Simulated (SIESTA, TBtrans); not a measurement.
# 21 atomic layers of ZnSe(001), Se-terminated, between Pd(100) leads (relaxed at zero bias, lead layers held): electron transport, part 2 of 3

A study of how the conductance of 21 atomic layers of ZnSe(001), Se-terminated, between Pd(100) leads (relaxed at zero bias, lead layers held) changes with the level of theory. The current runs along the third cell vector; the first and last atoms are layers of the leads.

SIESTA 5.4.2 and TBtrans 5.4.2; PBE, numerical atomic orbitals (DZP), PseudoDojo norm-conserving files converted to PSML; other levels are named step by step (the session's first sound run).

So far. Step 2 (Relaxing the channel): The path lists 4 of the run's 5 geometries; the energy of the last one is missing from the table. From the first geometry to the last the energy changes by -0.153 eV. Step 3 (Bulk run of the lead): SIESTA lists orbital radii in bohr. The longest on the lead's atoms, 7.50 bohr, is 3.97 Å, so two such orbitals overlap up to 7.94 Å; the nearest atoms of layers two apart are 10.05 Å apart.

In doubt: a PseudoDojo file used here is known to give poor structures and forces, which bears on pressures, cells, forces and phonons.

### Step 4. The junction at zero bias, case PBE, DZP, periodic

This step: PBE, numerical atomic orbitals (DZP), PseudoDojo norm-conserving files converted to PSML; periodic run of the junction (SIESTA 5.4.2).

System of this step: 21 atomic layers of ZnSe(001), Se-terminated, between Pd(100) leads as built, then relaxed. The cell holds 47 atoms: 26 Pd, 11 Se and 10 Zn. Its edges and angles: a = 3.940 Å, b = 3.940 Å, c = 56.700 Å, α = 90.0°, β = 90.0°, γ = 90.0°. Regions: left electrode layer, 8 atoms (8 Pd); scattering region, 31 atoms (10 Pd, 11 Se and 10 Zn); right electrode layer, 8 atoms (8 Pd). The structure's axis is c.

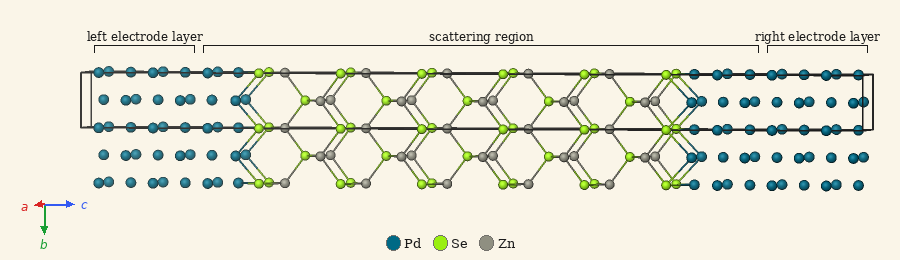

The cell of this step (palladium blue, selenium green, zinc grey). 1×2×1 cells are drawn. Some periodic images of atoms are drawn too.

The junction runs as a periodic cell, and its Hamiltonian is saved for the transmission.

The input, DEV.fdf:

```
SystemLabel DEV
NumberOfAtoms 47
NumberOfSpecies 3
%block ChemicalSpeciesLabel
  1 46 Pd
  2 34 Se
  3 30 Zn
%endblock ChemicalSpeciesLabel
LatticeConstant 1.0 Ang
%block LatticeVectors
  3.940000 0.000000 0.000000
  0.000000 3.940000 0.000000
  0.000000 0.000000 56.700435
%endblock LatticeVectors
AtomicCoordinatesFormat Ang
%block AtomicCoordinatesAndAtomicSpecies
  0.000000 0.000000 0.985000 1
  1.970000 1.970000 0.985000 1
  1.970000 0.000000 2.955000 1
  0.000000 1.970000 2.955000 1
  0.000000 0.000000 4.925000 1
  1.970000 1.970000 4.925000 1
  1.970000 0.000000 6.895000 1
  0.000000 1.970000 6.895000 1
  0.000000 0.000000 8.886070 1
  1.970000 1.970000 8.831846 1
  1.970000 -0.000000 10.752105 1
  0.000000 1.970000 10.915455 1
  0.000000 -0.000000 12.601024 2
  1.970000 -0.000000 14.126539 3
  1.970000 1.970000 15.594046 2
  0.000000 1.970000 17.067054 3
  0.000000 0.000000 18.528469 2
  1.970000 -0.000000 20.003340 3
  1.970000 1.970000 21.473559 2
  -0.000000 1.970000 22.946924 3
  0.000000 -0.000000 24.419809 2
  1.970000 -0.000000 25.892446 3
  1.970000 1.970000 27.365234 2
  0.000000 1.970000 28.838631 3
  -0.000000 -0.000000 30.310427 2
  1.970000 0.000000 31.782955 3
  1.970000 1.970000 33.257537 2
  0.000000 1.970000 34.726512 3
  0.000000 -0.000000 36.202063 2
  1.970000 -0.000000 37.664341 3
  1.970000 1.970000 39.136685 2
  0.000000 1.970000 40.603213 3
  -0.000000 -0.000000 42.130807 2
  1.970000 0.000000 43.814956 1
  0.000000 1.970000 43.977902 1
  0.000000 -0.000000 45.844817 1
  1.970000 1.970000 45.899849 1
  1.970000 -0.000000 47.841591 1
  0.000000 1.970000 47.835649 1
  0.000000 0.000000 49.805435 1
  1.970000 1.970000 49.805435 1
  1.970000 0.000000 51.775435 1
  0.000000 1.970000 51.775435 1
  0.000000 0.000000 53.745435 1
  1.970000 1.970000 53.745435 1
  1.970000 0.000000 55.715435 1
  0.000000 1.970000 55.715435 1
%endblock AtomicCoordinatesAndAtomicSpecies
XC.Functional GGA
XC.Authors PBE
PAO.BasisSize DZP
PAO.EnergyShift 0.01 Ry
PAO.SplitNorm 0.15
Mesh.Cutoff 300 Ry
ElectronicTemperature 300 K
Spin non-polarized
MaxSCFIterations 200
SCF.MustConverge true
SCF.DM.Tolerance 0.0001
SCF.H.Tolerance 0.001 eV
SCF.Mixer.Method Pulay
SCF.Mixer.Weight 0.05
SCF.Mixer.History 10
WriteMullikenPop 1
%block kgrid.MonkhorstPack
  6 0 0 0.0
  0 6 0 0.0
  0 0 2 0.0
%endblock kgrid.MonkhorstPack
%block TS.Elecs
  Left
  Right
%endblock TS.Elecs
%block TS.Elec.Left
  HS ELEC.TSHS
  DM-init bulk
  chemical-potential Left
  semi-inf-direction -A3
  electrode-position 1
  bulk true
  Eta 0.0001 eV
  Out-of-core true
  tbt.Out-of-core false
%endblock TS.Elec.Left
%block TS.Elec.Right
  HS ELEC.TSHS
  DM-init bulk
  chemical-potential Right
  semi-inf-direction +A3
  electrode-position end -1
  bulk true
  Eta 0.0001 eV
  Out-of-core true
  tbt.Out-of-core false
%endblock TS.Elec.Right
%block TS.ChemPots
  Left
  Right
%endblock TS.ChemPots
%block TS.ChemPot.Left
  mu V/2
  contour.eq
    begin
      C-Left
      T-Left
    end
%endblock TS.ChemPot.Left
%block TS.Contour.C-Left
  part circle
  from -150.0 eV + V/2 to -10 kT + V/2
  points 40
  method g-legendre
%endblock TS.Contour.C-Left
%block TS.Contour.T-Left
  part tail
  from prev to inf
  points 10
  method g-fermi
%endblock TS.Contour.T-Left
%block TS.ChemPot.Right
  mu -V/2
  contour.eq
    begin
      C-Right
      T-Right
    end
%endblock TS.ChemPot.Right
%block TS.Contour.C-Right
  part circle
  from -150.0 eV - V/2 to -10 kT - V/2
  points 40
  method g-legendre
%endblock TS.Contour.C-Right
%block TS.Contour.T-Right
  part tail
  from prev to inf
  points 10
  method g-fermi
%endblock TS.Contour.T-Right
TS.Elecs.Neglect.Principal true
TS.Contours.Eq.Pole 2.5 eV
%block TS.Contours.nEq
  neq
%endblock TS.Contours.nEq
%block TS.Contour.nEq.neq
  part line
  from -|V|/2 - 5 kT to |V|/2 + 5 kT
  delta 0.02 eV
  method mid-rule
%endblock TS.Contour.nEq.neq
Diag.ParallelOverK true
SaveElectrostaticPotential true
DM.UseSaveDM true
SolutionMethod diagon
TS.HS.Save true
```

Run with:

```sh
$ OMP_NUM_THREADS=1 mpirun -n 4 siesta DEV.fdf > periodic.scf0.out
```

Log:

```text
[set-up: chosen lines alone; mixer, timer, moment and ruler lines and repeats of a warning are left out throughout]
                           *  WELCOME TO SIESTA  *
reinit: Reading from file DEV.fdf
reinit: System Label: DEV
Semicore shell(s) with  8 electrons included in the valence for Pd
Semicore shell(s) with 10 electrons included in the valence for Se
Semicore shell(s) with  8 electrons included in the valence for Zn
# WARNING: This information might be incomplete!
siesta: System type = bulk
initatomlists: Number of atoms, orbitals, and projectors:     47   882   846
redata: Spin configuration                          = none
redata: Mesh Cutoff                                 =   300.0000 Ry
redata: Max. number of SCF Iter                     =      200
Total number of electrons:   844.000000
siesta: k-grid: Number of k-points = 46
Attempting to read DM from file... Failed...
InitMesh: MESH = 48 x 48 x 600 = 1382400
InitMesh: Mesh cutoff (required, used) =   300.000   309.479 Ry
[...]
iscf     Eharris(eV)        E_KS(eV)     FreeEng(eV)     dDmax    Ef(eV) dHmax(eV)
   scf:    1   -61053.366133  -146393.216951  -146393.417644  1.222354 -0.882418**********
   scf:    2 11961994.115632  3603330.510308  3603330.251858482.067364 12.325499**********
   scf:    3 -1072569.519352  -103945.836934  -103945.968660476.700982 -0.129272**********
   scf:    4  -199933.290547  -181251.416804  -181251.529764  3.852915 -1.419384805.992020
   scf:    5  -187161.788199  -188446.621480  -188446.735026  2.887730 -2.010726172.197894
   scf:    6  -149790.089894  -176813.576843  -176813.644642  1.184913 -3.102450946.789032
   scf:    7  -188204.956407  -183187.153280  -183187.234035  0.390672 -3.297460665.556972
   scf:    8  -183797.227753  -183494.588221  -183494.668051  0.025103 -3.318967647.097466
   scf:    9  -185629.023930  -184752.696238  -184752.765852  0.323815 -3.375284587.204411
   scf:   10  -181816.416111  -187586.660201  -187586.738671  1.118784 -2.041656296.378775
   scf:   11  -188474.664593  -188718.553377  -188718.679565  1.086160 -3.198525126.974535
   scf:   12  -175515.308153  -184602.258719  -184602.347842  2.324151 -1.604321596.293834
   scf:   13  -189791.123984  -188769.402139  -188769.548706  2.372234 -3.294004 94.598839
   scf:   14  -185165.083117  -187779.736843  -187779.852484  0.278774 -3.755621326.393774
   scf:   15  -187526.125227  -187837.768524  -187837.864171  0.290706 -4.051017308.166588
   scf:   16  -188682.068189  -188801.398439  -188801.552098  0.280355 -3.570950 90.760333
   scf:   17  -186938.904169  -188372.570967  -188372.691658  0.227921 -3.768898207.063057
   scf:   18  -186165.174915  -188237.439645  -188237.511266  0.313966 -3.562343235.631183
   scf:   19  -188242.342480  -188240.103713  -188240.179147  0.015490 -3.532083235.691353
   scf:   20  -188278.335312  -188857.226872  -188857.380801  0.327713 -3.553450 86.819362
   scf:   21  -188545.564781  -188859.536291  -188859.667014  0.198114 -3.942440 85.119988
   scf:   22  -188857.398079  -188903.982005  -188904.137887  0.170526 -3.773339 68.701861
   scf:   23  -188970.985100  -188966.181661  -188966.351973  0.092962 -3.885717 27.690620
   scf:   24  -188951.734517  -188963.965966  -188964.132566  0.080346 -3.945976 30.639755
[... further lines left out ...]
   scf:   37  -188977.530272  -188977.539916  -188977.726925  0.010281 -3.643469  1.082496
   scf:   38  -188977.522293  -188977.543031  -188977.730573  0.007138 -3.609123  1.151852
   scf:   39  -188977.555440  -188977.562410  -188977.749979  0.005874 -3.614467  0.443883
   scf:   40  -188977.555882  -188977.559759  -188977.747451  0.001035 -3.608881  0.624769
   scf:   41  -188977.564224  -188977.565401  -188977.752987  0.001195 -3.610141  0.124211
   scf:   42  -188977.566252  -188977.565937  -188977.753512  0.001087 -3.608883  0.079938
   scf:   43  -188977.565876  -188977.565967  -188977.753512  0.000485 -3.608322  0.114038
   scf:   44  -188977.566183  -188977.566203  -188977.753707  0.000660 -3.607258  0.049290
   scf:   45  -188977.565907  -188977.566177  -188977.753679  0.000479 -3.607115  0.069365
   scf:   46  -188977.566366  -188977.566327  -188977.753794  0.000339 -3.606423  0.017083
   scf:   47  -188977.566357  -188977.566347  -188977.753804  0.000171 -3.606228  0.012793
   scf:   48  -188977.566362  -188977.566355  -188977.753809  0.000090 -3.605960  0.009102
   scf:   49  -188977.566352  -188977.566355  -188977.753809  0.000053 -3.605979  0.008185
   scf:   50  -188977.566377  -188977.566367  -188977.753817  0.000121 -3.605612  0.006641
   scf:   51  -188977.566387  -188977.566377  -188977.753822  0.000131 -3.605208  0.008151
   scf:   52  -188977.566391  -188977.566385  -188977.753823  0.000114 -3.604929  0.015326
   scf:   53  -188977.566393  -188977.566390  -188977.753827  0.000106 -3.604901  0.007445
   scf:   54  -188977.566403  -188977.566396  -188977.753828  0.000062 -3.604749  0.006991
   scf:   55  -188977.566400  -188977.566399  -188977.753828  0.000024 -3.604697  0.003039
   scf:   56  -188977.566399  -188977.566399  -188977.753828  0.000009 -3.604669  0.003342
   scf:   57  -188977.566400  -188977.566400  -188977.753829  0.000022 -3.604610  0.001560
   scf:   58  -188977.566400  -188977.566400  -188977.753829  0.000013 -3.604628  0.002309
   scf:   59  -188977.566402  -188977.566401  -188977.753829  0.000025 -3.604617  0.001753
   scf:   60  -188977.566401  -188977.566401  -188977.753829  0.000017 -3.604593  0.000773
SCF Convergence by DM+H criterion
max |DM_out - DM_in|         :     0.0000167006
max |H_out - H_in|      (eV) :     0.0007727102
SCF cycle converged after 60 iterations
[...]
siesta: E_KS(eV) =          -188977.5664
[...]
Max    0.119519    constrained
[...]
siesta: Final energy (eV):
siesta:  Band Struct. =  -29797.444922
siesta:       Kinetic =   80906.706368
siesta:       Hartree =  252570.839129
siesta:         Edftu =       0.000000
siesta:       Eso     =       0.000000
siesta:    Ext. field =       0.000000
siesta:         Exch. =  -26801.568597
siesta:         Corr. =   -1540.692777
siesta:     Bulk bias =       0.000000
siesta:   Exch.-corr. =  -28342.261374
siesta:  Ion-electron = -591467.924129
siesta:       Ion-ion =   97355.073605
siesta:       Ekinion =       0.000000
siesta: D3 dispersion =       0.000000
siesta:         Total = -188977.566401
siesta:         Fermi =      -3.604593
[...]
WARNING: BASIS_ENTHALPY and BASIS_HARRIS_ENTHALPY files are deprecated. They will be removed in future releases.
[...]
Job completed
Job completed
```

Run time: 38 min. Hardware: 4 MPI ranks of Arm Neoverse V1, shared host; peak memory 1.8 GiB.

This step gave:

```
free energy  : -188977.7538 eV
Fermi energy : -3.605 eV
orbitals     : 882
lead step    : -0.003131 eV
```

This run is periodic; the leads' self-energies come in only at the next step. Counted from each run's Fermi level, the end layer's on-site energies lie 0.0031 eV from those of the bulk electrode, a small step on average.

### Step 5. Transmission at zero bias, case PBE, DZP, periodic

This step: PBE, numerical atomic orbitals (DZP), PseudoDojo norm-conserving files converted to PSML; Hamiltonian of the periodic cell between leads' self-energies (TBtrans 5.4.2).

With the Hamiltonian fixed, the transmission follows on an energy grid along the real axis; no further self-consistency is needed.

The input, TBT.fdf:

```
TS.Voltage 0 eV
TBT.HS DEV.TSHS
%block TBT.k
  8 0 0 0.0
  0 8 0 0.0
  0 0 1 0.0
%endblock TBT.k
%block TBT.Contour.line
  from -1.02 eV to 1.02 eV
  delta 0.04 eV
  method mid-rule
%endblock TBT.Contour.line
TBT.T.Bulk true
TBT.DOS.Gf true
TBT.T.Eig 3
TBT.Elecs.Eta 0.0001 eV
%include DEV.fdf
```

Run with:

```sh
$ OMP_NUM_THREADS=1 mpirun -n 4 tbtrans TBT.fdf > periodic.tbt0.out
```

Log:

```text
[set-up: chosen lines alone; mixer, timer, moment and ruler lines and repeats of a warning are left out throughout]
                           *  WELCOME TO TBtrans  *
reinit: Reading from file TBT.fdf
reinit: System Label: DEV
tbt: Number of transport k-points = 34
tbt: Electronic temperature (reference)             =  300.0000 K
tbt: No applied bias
tbt:           >> Electrodes <<
tbt: >> Left
tbt:   Chemical shift                               =    0.000000 eV
tbt:   Electronic temperature                       =  300.000000 K
tbt:   Electrode self-energy imaginary Eta          =  0.1000E-03 eV
tbt: >> Right
tbt:   Chemical shift                               =    0.000000 eV
tbt:   Electronic temperature                       =  300.000000 K
tbt:   Electrode self-energy imaginary Eta          =  0.1000E-03 eV
ts:              >> TBtrans contour <<
 Left principal cell is perfect!
 Right principal cell is perfect!
Region (31): [A]-device
  [ 9 -- 39 ]
  [ 1 -- 8 ]
  [ 9 -- 14 ]
  [ 40 -- 47 ]
  [ 33 -- 39 ]
Region (7): [TRI] device region
tbt: [memory] sum of electrode and sparse: 16.076 MB
tbt: Estimated file size of DEV.TBT.nc: 5.883 MB
[...]
Currents (ensure entire Fermi function window):
Left -> Right, V [V] / I [A]:  0.00000     V /  0.00000     A
Left -> Right, V [V] / P [W]:  0.00000     V /  0.00000     W
```

It took 2.9 min on 4 MPI ranks; peak memory 0.26 GiB.

This step gave:

```
transmission at the Fermi level : 3.21e-4
open channels of the lead       : 3.509
conductance                     : 3.59e-4 G₀
conductance per area            : 1.79e11 S/m²
thermopower                     : -44.21 μV/K
```

One spin. Transmission against energy, zero at the Fermi level:

| energy (eV) | transmission |
| --- | --- |
| -1.000 | 5.5e-5 |
| -0.920 | 5.2e-5 |
| -0.800 | 5.0e-5 |
| -0.720 | 5.0e-5 |
| -0.600 | 5.5e-5 |
| -0.520 | 6.0e-5 |
| -0.400 | 7.6e-5 |
| -0.320 | 9.4e-5 |
| -0.200 | 1.4e-4 |
| -0.120 | 2.1e-4 |
| 0.000 | 3.2e-4 |
| 0.120 | 8.1e-4 |
| 0.200 | 0.00195 |
| 0.320 | 0.0108 |
| 0.360 | 0.0152 |
| 0.400 | 0.0146 |
| 0.480 | 0.00897 |
| 0.600 | 0.00644 |
| 0.720 | 0.00789 |
| 0.800 | 0.0109 |
| 0.880 | 0.0146 |
| 1.000 | 0.0154 |

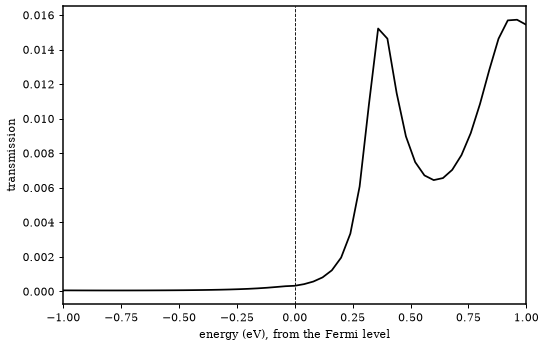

Transmission, plotted against energy.

At the mean Fermi level; k in fractions of b1, b2. Transmission by k:

| k1 | k2 | weight | t |
| --- | --- | --- | --- |
| -0.375 | 0 | 0.03125 | 1.00e-6 |
| -0.25 | 0 | 0.03125 | 6.98e-8 |
| -0.125 | 0 | 0.03125 | 2.18e-6 |
| 0 | 0 | 0.01562 | 0.02054 |
| 0.5 | 0 | 0.01562 | 1.91e-6 |
| -0.375 | 0.125 | 0.03125 | 2.96e-8 |
| -0.25 | 0.125 | 0.03125 | 2.77e-8 |
| -0.125 | 0.125 | 0.03125 | 8.56e-7 |
| 0 | 0.125 | 0.03125 | 2.16e-6 |
| 0.125 | 0.125 | 0.03125 | 8.56e-7 |
| 0.25 | 0.125 | 0.03125 | 2.77e-8 |
| 0.375 | 0.125 | 0.03125 | 2.96e-8 |
| 0.5 | 0.125 | 0.03125 | 1.98e-8 |
| -0.375 | 0.25 | 0.03125 | 2.16e-10 |
| -0.25 | 0.25 | 0.03125 | 4.76e-9 |
| -0.125 | 0.25 | 0.03125 | 2.83e-8 |
| 0 | 0.25 | 0.03125 | 8.03e-8 |
| 0.125 | 0.25 | 0.03125 | 2.83e-8 |
| 0.25 | 0.25 | 0.03125 | 4.76e-9 |
| 0.375 | 0.25 | 0.03125 | 2.16e-10 |
| 0.5 | 0.25 | 0.03125 | 4.16e-17 |
| -0.375 | 0.375 | 0.03125 | 6.21e-9 |
| -0.25 | 0.375 | 0.03125 | 2.13e-10 |
| -0.125 | 0.375 | 0.03125 | 3.19e-8 |
| 0 | 0.375 | 0.03125 | 9.82e-7 |
| 0.125 | 0.375 | 0.03125 | 3.19e-8 |
| 0.25 | 0.375 | 0.03125 | 2.13e-10 |
| 0.375 | 0.375 | 0.03125 | 6.21e-9 |
| 0.5 | 0.375 | 0.03125 | 3.21e-14 |
| -0.375 | 0.5 | 0.03125 | 3.56e-14 |
| -0.25 | 0.5 | 0.03125 | 2.96e-17 |
| -0.125 | 0.5 | 0.03125 | 2.19e-8 |
| 0 | 0.5 | 0.01562 | 1.85e-6 |
| 0.5 | 0.5 | 0.01562 | 1.24e-12 |

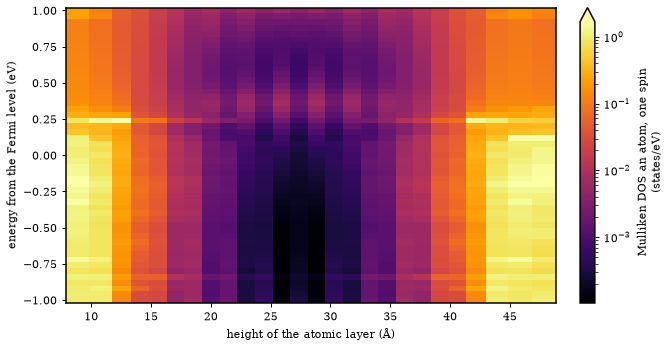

Mulliken DOS an atom, one spin over height of the atomic layer and energy from the Fermi level.

One spin. The open channels of the lead by energy, zero at the Fermi level:

| energy (eV) | open channels of the lead |
| --- | --- |
| -1.000 | 4.49 |
| -0.880 | 4.43 |
| -0.760 | 4.75 |
| -0.640 | 4.62 |
| -0.520 | 4.37 |
| -0.400 | 4.49 |
| -0.280 | 4.62 |
| -0.160 | 4.93 |
| -0.040 | 3.68 |
| 0.000 | 3.51 |
| 0.040 | 3.01 |
| 0.160 | 1.64 |
| 0.280 | 1.33 |
| 0.400 | 1.27 |
| 0.520 | 1.27 |
| 0.640 | 1.27 |
| 0.760 | 1.27 |
| 0.880 | 1.27 |
| 1.000 | 1.51 |

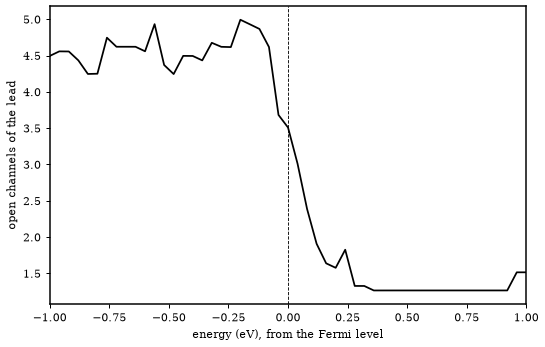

Open channels of the lead against energy.

The density of states, device has structure finer than the step of the table below, so its rows give means over 0.1 eV, whole bins alone (the curve runs from -1 to 1 eV). Peaks (eV: height): -0.84: 11.5, -0.72: 13.2, -0.20: 16.0, 0.12: 24.8, 0.24: 12.1.

One spin; device region. The density of states, device by energy, zero at the Fermi level; means over each step:

| energy (eV) | density of states, device (states/eV) |
| --- | --- |
| -0.9 | 10.3 |
| -0.8 | 9.73 |
| -0.7 | 10.5 |
| -0.6 | 9.54 |
| -0.5 | 10.1 |
| -0.4 | 10.6 |
| -0.3 | 12.0 |
| -0.2 | 14.5 |
| -0.1 | 12.6 |
| 0.0 | 10.9 |
| 0.1 | 14.5 |
| 0.2 | 7.17 |
| 0.3 | 4.00 |
| 0.4 | 1.58 |
| 0.5 | 1.35 |
| 0.6 | 1.24 |
| 0.7 | 1.19 |
| 0.8 | 1.15 |
| 0.9 | 1.23 |

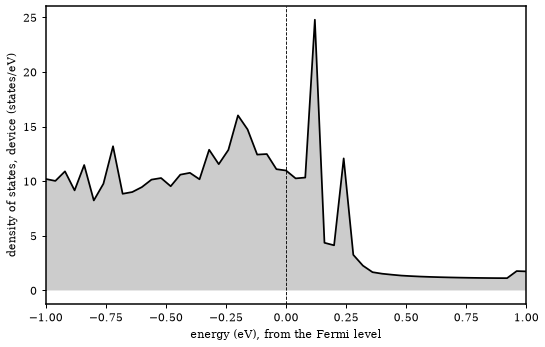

Density of states, device, plotted against energy.

The eigenchannel transmission by energy, zero at the Fermi level:

| energy (eV) | channel 1 | channel 2 | channel 3 |
| --- | --- | --- | --- |
| -1.000 | 5.5e-5 | 4.0e-7 | 6.0e-8 |
| -0.920 | 5.2e-5 | 2.6e-7 | 2.0e-8 |
| -0.800 | 5.0e-5 | 1.4e-7 | 5.0e-9 |
| -0.720 | 5.0e-5 | 9.7e-8 | 2.3e-9 |
| -0.600 | 5.5e-5 | 6.1e-8 | 8.5e-10 |
| -0.520 | 6.0e-5 | 6.0e-8 | 4.5e-10 |
| -0.400 | 7.6e-5 | 4.6e-8 | 2.0e-10 |
| -0.320 | 9.4e-5 | 5.6e-8 | 1.2e-10 |
| -0.200 | 1.4e-4 | 6.1e-8 | 6.1e-11 |
| -0.120 | 2.1e-4 | 7.7e-8 | 5.6e-11 |
| 0.000 | 3.2e-4 | 8.3e-8 | 3.6e-11 |
| 0.120 | 8.1e-4 | 6.3e-8 | 6.7e-11 |
| 0.200 | 0.00195 | 7.7e-8 | 2.2e-11 |
| 0.320 | 0.0108 | 1.1e-7 | 2.7e-14 |
| 0.400 | 0.0146 | 1.4e-7 | 3.3e-17 |
| 0.480 | 0.00897 | 1.9e-7 | 3.3e-18 |
| 0.600 | 0.00644 | 2.8e-7 | 2.9e-18 |
| 0.720 | 0.00789 | 4.4e-7 | 3.2e-18 |
| 0.800 | 0.0108 | 6.0e-7 | 3.3e-18 |
| 0.880 | 0.0146 | 8.7e-7 | 4.8e-18 |
| 1.000 | 0.0154 | 1.6e-6 | 1.2e-11 |

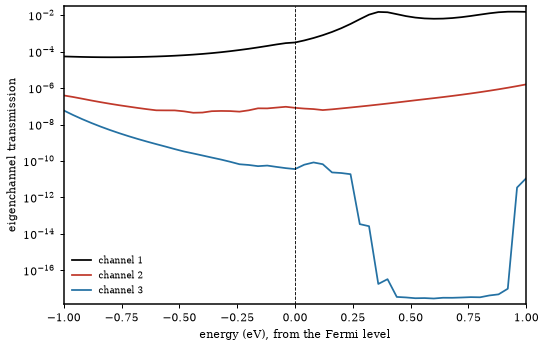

Eigenchannel transmission, plotted against energy.

The conductance is 3.6e-4 G0. That is a thermal mean; T at the Fermi level itself gives 3.2e-4 G0. At the Fermi level one eigenchannel carries it, with T = 3.2e-4 (means over the transverse mesh). The thermopower is negative, since T(E) rises through the Fermi level. A single transverse k-point gives 100 % of T at the Fermi level, so the value hangs on the mesh. By hand: With G0 = 2e²/h = 77.48 µS, G = 3.6e-4 × 77.48 µS = 0.0279 µS, a resistance of 35.9 MΩ a cell. Mott's formula S = −(π²k²T/3e) d ln T/dE has the factor 7.33 µV/K × eV at 300 K; T(−0.05 eV) = 2.85e-4 and T(+0.05 eV) = 4.53e-4 give a slope of 4.65 per eV and S ≈ -34.1 µV/K, against -44.2 from the full integral. Per area that is a resistance of 5.57 Ω µm². The largest transmission lies at normal incidence, 0.021.

(Part 2 of 3 ends here.)

[Logs are printed without paths, hosts, clocks, repeated set-up lines and the standing remarks that a program may print on its own settings, such as how far it seeks lower states.]

[Hosts, paths, dates, database ids (printed as entryN), source tags and the programs' standing remarks are cut or masked in the printed files.]

[The hand estimate by Mott's formula is printed only where it lies within 25 % of the full integral.]
